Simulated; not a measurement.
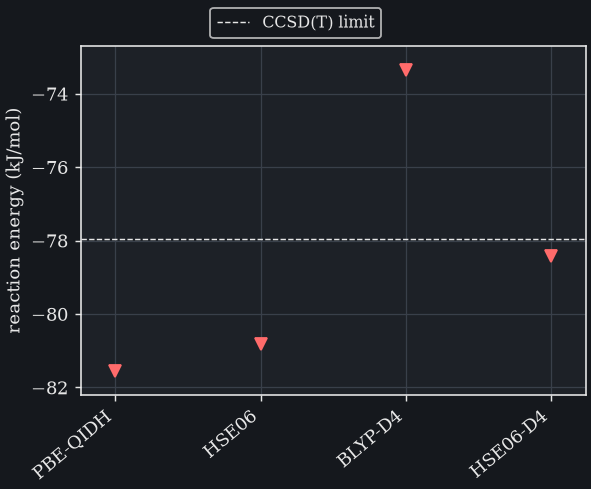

Electronic reaction energy of InClF₂ ([F][In]([F])[Cl]) + CH₅ClGeSe ([CH3][GeH]([Cl])[SeH]) → InHSeClF ([F][In]([Cl])[SeH]) + CH₄ClFGe ([CH3][GeH]([F])[Cl]) (SMILES in brackets) at several levels (functionals in def2-TZVPP unless a basis is named), isolated molecules at PBE0-D4 triple-zeta geometries, minima by their frequencies, no zero-point or thermal terms. The line is frozen-core CCSD(T) at the basis limit (MP2 extrapolated from triple and quadruple zeta, plus CCSD(T) less MP2 in a smaller set). PBE-QIDH holds a correlation term that converges slowly with the basis, so part of the distance to the limit is basis error. No dispersion term is added to PBE-QIDH and HSE06. Core potentials past Kr.

Question: What do zero-point energy and temperature add?

Answer: Zero-point change 1.1 kJ/mol; at 298.15 K and 1 bar the CCSD(T) limit plus thermal terms gives an enthalpy of reaction of −77.3 and a free energy of −78.3 kJ/mol (harmonic PBE0-D4 modes, ideal gas).

Question: Which level comes closest to the line (CCSD(T) limit), and which misses most?

Answer: Closest HSE06-D4 (−78.4 kJ/mol), against −78.0 kJ/mol; farthest BLYP-D4 (−73.4 kJ/mol).

Known limits of this run: no scalar relativity up to krypton; outer-core shells are correlated without core-valence functions, which makes the correlated values less sure; spin-orbit coupling is left out, and with In it can shift these values.
